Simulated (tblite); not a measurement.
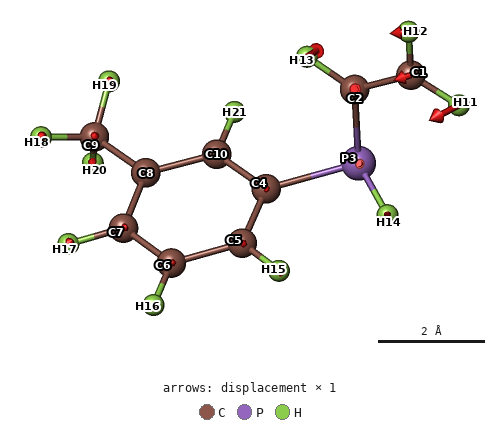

This is a relaxation of C9H11P. The starting structure is drawn; red arrows show the displacements, at their true length. The two geometries are superimposed by the best rigid fit.

Style: ball-and-stick. Shown at a tilt.

Computed with GFN2-xTB geometry optimisation, gas phase (tblite). 

Atoms of which element are displaced furthest, and by how much?

Answer. Hydrogen: up to 0.81 Å, against 0.36 Å for carbon.

What happened in the run?

Answer. The energy falls by 4.03 kcal/mol in 77 geometry steps. The atom that moves furthest after the best rigid fit is H11 (0.81 Å). Largest moves by element: H 0.81 Å, C 0.36 Å, P 0.19 Å. Near-neighbour distances that change, for instance: C1–C2 1.352 → 1.323 Å, C4–C5 1.411 → 1.388 Å, C2–P3 1.837 → 1.819 Å, C4–C10 1.404 → 1.390 Å. Bond angles that change, for instance: P3–C2–H13 121.6° → 113.9°, C1–C2–P3 119.7° → 125.1°, C4–P3–H14 100.6° → 96.0°. Groups turn about C2–P3 by about 30°.
